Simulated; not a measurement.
# Bond angles in 89SiO₂–11P₂O₅ (mol %) glass

An 89SiO₂–11P₂O₅ (mol %) glass at 2.24 g/cm³. 96 atoms were melted at 5000 K with the pair potential of Pedone and co-workers (2006) and cooled to 300 K at 50 K/ps. After that the atoms were relaxed with PBE in the fixed cell.

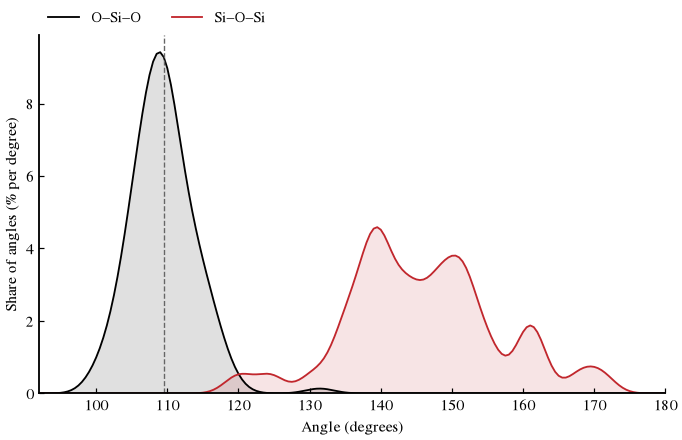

The O–Si–O angles average 109.4° with a standard deviation of 4.3°; every Si atom has four neighbours, and a regular tetrahedron has 109.5° (dashed). The Si–O–Si angles average 145.9° with a standard deviation of 10.7°. The order is thus within the units; the joints between them vary far more. The curves are smoothed by 2°.

Unless a measurement is named, the values are calculated.

The run (relaxation of atoms, PBE, Si25P6O65, 96 atoms, k-mesh 1×1×1, cutoff 420 eV) took 3.7 min on 4 threads of Arm Neoverse V2, shared host.
